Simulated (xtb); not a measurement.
## Molecular dynamics of C3H4S2 (part 1 of 3)

System: C3H4S2, SMILES C#CSCS.
Method: GFN-FF (xtb 6.7.1).

The geometry comes from this level: RDKit embedding + UFF.

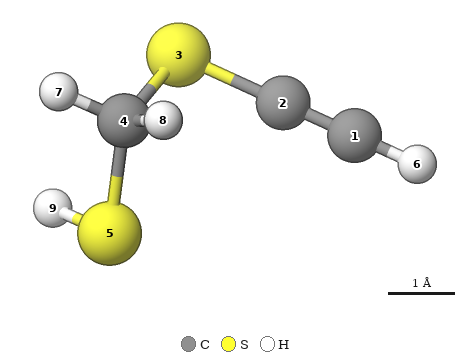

**Figure 1.** The input geometry (ball-and-stick view, seen at a tilt; atoms are numbered from 1 in the order of the input). Bond lengths as drawn: C–C 1.21 Å, C–H 1.06 to 1.11 Å, C–S 1.77 to 1.82 Å and H–S 1.41 Å.

**The input**
```python
from pathlib import Path
import subprocess as sp
from rdkit import Chem
from rdkit.Chem import AllChem

smiles = "C#CSCS"
mol = Chem.AddHs(Chem.MolFromSmiles(smiles))
params = AllChem.ETKDGv3()
params.randomSeed = 426
AllChem.EmbedMolecule(mol, params)
AllChem.UFFOptimizeMolecule(mol)
Path("conf.xyz").write_text(Chem.MolToXYZBlock(mol))

cmd = ["xtb", "conf.xyz", "--omd", "--gff", "--input", "xcontrol", "-u", "0"]
with open("xtb.out", "w") as log:
    sp.run(cmd, stdout=log, stderr=sp.DEVNULL)
print(open("xtb.out").read())
```

**File xcontrol**
```
$md
   temp=500
   time=0.3
   step=1
   dump=12
   hmass=1
   shake=0
$end
```

**File conf.xyz**
```
9

C      2.390098    0.166018    0.570163
C      1.433326    0.538088   -0.061569
S      0.030667    1.083120   -0.988152
C     -1.179697    0.245779    0.087919
S     -1.154726   -1.548678   -0.208208
H      3.229815   -0.160978    1.125011
H     -2.193218    0.633609   -0.143439
H     -0.960986    0.453199    1.156702
H     -1.595279   -1.410158   -1.538426
```

Run on 1 thread of Intel Xeon (Sapphire Rapids), 256 GiB of memory available, shared host.

Run as:
```bash
python run_xtb.py
```

**Output**
```
* xtb version 6.7.1
   ID    Z sym.   atoms
    1    6 C      1, 2, 4
    2   16 S      3, 5
    3    1 H      6-9

           -------------------------------------------------
          |                Calculation Setup                |
           -------------------------------------------------

          program call               : xtb conf.xyz --omd --gff --input xcontrol -u 0
          coordinate file            : conf.xyz
          omp threads                :                     1

          ==================== Thresholds ====================
          CN  :   150.00000
          rep :   500.00000
          disp:  2500.00000
          HB1 :   250.00000
          HB2 :   450.00000

          Pauling EN used:
          Z : 1  EN :  2.20
          Z : 6  EN :  2.55
          Z :16  EN :  2.58
          electric field strengths (au): 0.000

           -------------------------------------------------
          |           Force Field Initialization            |
           -------------------------------------------------

          distances ...
          ----------------------------------------
          generating topology and atomic info file ...
          pair mat ...
          computing topology distances matrix with Floyd-Warshall algo ...
          making topology EEQ charges ...
          #fragments for EEQ constrain: 1
          ----------------------------------------
          generating topology and atomic info file ...
          pair mat ...
          computing topology distances matrix with Floyd-Warshall algo ...
          making topology EEQ charges ...
          #fragments for EEQ constrain: 1
          rings ...
          # BATM   26
          # H in HB   2

  atom   neighbors  erfCN metchar sp-hybrid imet pi  qest     coordinates
    1  C       2    1.93   0.00         1    0    1  -0.041    4.516631    0.313729    1.077452
    2  C       2    1.92   0.00         1    0    1  -0.006    2.708594    1.016839   -0.116349
    3  S       2    2.05   0.00         3    0    1  -0.053    0.057952    2.046800   -1.867337
    4  C       4    3.48   0.00         3    0    0  -0.007   -2.229304    0.464455    0.166143
    5  S       2    2.04   0.00         3    0    0  -0.117   -2.182116   -2.926577   -0.393456
    6  H       1    0.98   0.00         0    0    0   0.057    6.103466   -0.304204    2.125963
    7  H       1    0.97   0.01         0    0    0   0.047   -4.144581    1.197347   -0.271060
    8  H       1    0.97   0.01         0    0    0   0.047   -1.816000    0.856422    2.185850
    9  H       1    0.97   0.01         0    0    0   0.071   -3.014640   -2.664812   -2.907204

          #atoms :   9
          #bonds :   8
          #angl  :   10
          #tors  :   6
          #nmol  :   1
          #optfrag :   1
           -------------------------------------------------
          |                   G F N - F F                   |
          |          A general generic force-field          |
          |                  Version 1.0.3                  |
           -------------------------------------------------
          Number of HB bonds (bound hydrogen)     42
          Number of HB bonds (unbound hydrogen)   30
          Number of XB bonds                      20

 E+G (total)                   0 d,  0 h,  0 min,  0.000 sec
 distance/D3 list               ...        0 min,  0.000 sec (  1.011%)
 non bonded repulsion           ...        0 min,  0.000 sec ( 14.299%)
 dCN                            ...        0 min,  0.000 sec (  4.083%)
 EEQ energy and q               ...        0 min,  0.000 sec ( 13.443%)
 D3                             ...        0 min,  0.000 sec ( 11.923%)
 EEQ gradient                   ...        0 min,  0.000 sec (  2.536%)
 bonds                          ...        0 min,  0.000 sec (  7.902%)
 bend and torsion               ...        0 min,  0.000 sec (  9.655%)
 bonded ATM                     ...        0 min,  0.000 sec (  4.712%)
 HB/XB (incl list setup)        ...        0 min,  0.000 sec ( 24.586%)

         :::::::::::::::::::::::::::::::::::::::::::::::::::::
         ::                     SUMMARY                     ::
         :::::::::::::::::::::::::::::::::::::::::::::::::::::
         :: total energy              -1.431481408612 Eh    ::
         :: gradient norm              0.054767604106 Eh/a0 ::
         ::.................................................::
         :: bond energy               -1.491063072463 Eh    ::
         :: angle energy               0.001192017265 Eh    ::
         :: torsion energy             0.000119133035 Eh    ::
         :: repulsion energy           0.071225726125 Eh    ::
         :: electrostat energy        -0.007065362027 Eh    ::
         :: dispersion energy         -0.005157028438 Eh    ::
         :: HB energy                 -0.000000002595 Eh    ::
         :: XB energy                 -0.000000228224 Eh    ::
         :: bonded atm energy         -0.000732591289 Eh    ::
         :: external energy            0.000000000000 Eh    ::
         :: add. restraining           0.000000000000 Eh    ::
         :: total charge              -0.000000000000 e     ::
         :::::::::::::::::::::::::::::::::::::::::::::::::::::

      -----------------------------------------------------------
     |                   =====================                   |
     |                        A N C O P T                        |
     |                   =====================                   |
     |               Approximate Normal Coordinate               |
     |                Rational Function Optimizer                |
      -----------------------------------------------------------
      -----------------------------------------------------------
     |                   =====================                   |
     |                        A N C O P T                        |
     |                   =====================                   |
     |               Approximate Normal Coordinate               |
     |                Rational Function Optimizer                |
      -----------------------------------------------------------

          ...................................................
          :                      SETUP                      :
          :.................................................:
          :   optimization level             loose          :
          :   max. optcycles                   200          :
          :   ANC micro-cycles                  20          :
          :   degrees of freedom                21          :
          :.................................................:
          :   RF solver                   davidson          :
          :   write xtbopt.log                true          :
          :   linear?                        false          :
          :   energy convergence         0.5000000E-04 Eh   :
          :   grad. convergence          0.4000000E-02 Eh/α :
          :   maxmium RF displ.          1.0000000          :
          :   Hlow (freq-cutoff)         0.1000000E-01      :
          :   Hmax (freq-cutoff)         5.0000000          :
          :   S6 in model hess.         20.0000000          :
          ...................................................

generating ANC from exact Hessian ...
Using GFN-FF Lindh-Hessian
 Shifting diagonal of input Hessian by    9.9879437723677817E-003
 Lowest  eigenvalues of input Hessian
    0.000000    0.000000    0.000000    0.010000    0.000000    0.000000
    0.000000    0.010043    0.010500    0.011818    0.038878    0.044116
    0.087868    0.114174    0.129781    0.211018    0.238542    0.441667
 Highest eigenvalues
    1.051180    1.130362    1.179246    1.203924    1.228318    2.761475

........................................................................
.............................. CYCLE    1 ..............................
........................................................................
     iter. time                 ...        0 min,  0.000 sec
 * total energy  :    -1.4314814 Eh     change        0.0000000E+00 Eh
   gradient norm :     0.0547673 Eh/α   predicted     0.0000000E+00 (   0.00%)
   displ. norm   :     0.1407671 α      lambda       -0.4532028E-02
   maximum displ.:     0.0595129 α      in ANC's #13, #7, #4, ...

........................................................................
.............................. CYCLE    2 ..............................
........................................................................
     iter. time                 ...        0 min,  0.000 sec
 * total energy  :    -1.4349330 Eh     change       -0.3451588E-02 Eh
   gradient norm :     0.0293097 Eh/α   predicted    -0.2310915E-02 ( -33.05%)
   displ. norm   :     0.1656961 α      lambda       -0.3131913E-02
   maximum displ.:     0.0908346 α      in ANC's #7, #13, #9, ...

........................................................................
.............................. CYCLE    3 ..............................
........................................................................
     iter. time                 ...        0 min,  0.000 sec
 * total energy  :    -1.4366233 Eh     change       -0.1690276E-02 Eh
   gradient norm :     0.0090813 Eh/α   predicted    -0.1608949E-02 (  -4.81%)
   displ. norm   :     0.1368996 α      lambda       -0.3177418E-03
   maximum displ.:     0.0986267 α      in ANC's #4, #2, #3, ...

........................................................................
.............................. CYCLE    4 ..............................
........................................................................
     iter. time                 ...        0 min,  0.000 sec
 * total energy  :    -1.4368198 Eh     change       -0.1965724E-03 Eh
   gradient norm :     0.0039291 Eh/α   predicted    -0.1618478E-03 ( -17.67%)
   displ. norm   :     0.1669481 α      lambda       -0.2108151E-03
   maximum displ.:     0.1229395 α      in ANC's #3, #4, #1, ...

........................................................................
.............................. CYCLE    5 ..............................
........................................................................
     iter. time                 ...        0 min,  0.000 sec
 * total energy  :    -1.4368559 Eh     change       -0.3602614E-04 Eh
   gradient norm :     0.0082403 Eh/α   predicted    -0.1083434E-03 ( 200.74%)
   displ. norm   :     0.0554153 α      lambda       -0.1220249E-03
   maximum displ.:     0.0400990 α      in ANC's #4, #2, #3, ...

........................................................................
.............................. CYCLE    6 ..............................
........................................................................
     iter. time                 ...        0 min,  0.000 sec
 * total energy  :    -1.4369269 Eh     change       -0.7098801E-04 Eh
   gradient norm :     0.0031984 Eh/α   predicted    -0.6119864E-04 ( -13.79%)
   displ. norm   :     0.0646243 α      lambda       -0.4447572E-04
   maximum displ.:     0.0458466 α      in ANC's #2, #3, #1, ...

........................................................................
.............................. CYCLE    7 ..............................
........................................................................
     iter. time                 ...        0 min,  0.000 sec
 * total energy  :    -1.4369618 Eh     change       -0.3491247E-04 Eh
   gradient norm :     0.0023488 Eh/α   predicted    -0.2232982E-04 ( -36.04%)
   displ. norm   :     0.1622084 α      lambda       -0.7912709E-04
   maximum displ.:     0.1213336 α      in ANC's #3, #2, #1, ...

   *** GEOMETRY OPTIMIZATION CONVERGED AFTER 7 ITERATIONS ***

------------------------------------------------------------------------
 total energy gain   :        -0.0054804 Eh       -3.4390 kcal/mol
 total RMSD          :         0.1678606 a0        0.0888 Å
 total power (kW/mol):        -2.0555270 (step)-5717.5433 (real)
------------------------------------------------------------------------

 ANCopt (total)                0 d,  0 h,  0 min,  0.003 sec
 optimizer setup                ...        0 min,  0.000 sec (  4.438%)
 model hessian                  ...        0 min,  0.000 sec (  4.968%)
 ANC generation                 ...        0 min,  0.000 sec (  9.244%)
 coordinate transformation      ...        0 min,  0.000 sec (  1.774%)
 single point calculation       ...        0 min,  0.001 sec ( 27.292%)
 optimization log               ...        0 min,  0.000 sec ( 14.078%)
 hessian update                 ...        0 min,  0.000 sec (  1.165%)
 rational function              ...        0 min,  0.001 sec ( 23.540%)

================
 final structure:
================
9
 xtb: 6.7.1
C            2.40481980270601        0.17617681820721        0.52934121641336
C            1.42719917033632        0.55382043752258       -0.07748827119300
S            0.01593259483618        1.05994613092979       -0.89773926447060
C           -1.21424454578837        0.21537520756351        0.06837197935998
S           -1.26093103969316       -1.53957074015693       -0.15899393591603
H            3.26501111199386       -0.16118352979058        1.06185542516163
H           -2.19271182338499        0.64069958199505       -0.15942712546698
H           -1.01836993688635        0.41713834508829        1.12239034404232
H           -1.42670533411846       -1.36240325135814       -1.48830936793117

 Bond Distances (Angstroems)
 ---------------------------
C1-C2=1.2110         C1-H6=1.0664         C2-C1=1.2110         C2-S3=1.7090         S3-C2=1.7090         S3-C4=1.7776
C4-S3=1.7776         C4-S5=1.7702         C4-H7=1.0910         C4-H8=1.0909         S5-C4=1.7702         S5-H9=1.3513
H6-C1=1.0664         H7-C4=1.0910         H8-C4=1.0909         H9-S5=1.3513
 C  H  Rav=1.0828 sigma=0.0115  Rmin=1.0664  Rmax=1.0910     3
 C  C  Rav=1.2110 sigma=0.0000  Rmin=1.2110  Rmax=1.2110     1
 S  H  Rav=1.3513 sigma=0.0000  Rmin=1.3513  Rmax=1.3513     1
 S  C  Rav=1.7523 sigma=0.0308  Rmin=1.7090  Rmax=1.7776     3

 selected bond angles (degree)
 --------------------
H6-C1-C2=179.72                S3-C2-C1=178.16                C4-S3-C2= 99.78                S5-C4-S3=114.80
H7-C4-S3=108.78                H7-C4-S5=109.63                H8-C4-S3=108.24                H8-C4-S5=108.19
H8-C4-H7=106.90                H9-S5-C4= 89.98
```

The xtb run behind this (9 atoms in its input) needed 0.33 s (wall time) on one thread of Intel Xeon Platinum 8488C (Sapphire Rapids). The machine was shared, so the time is rough.
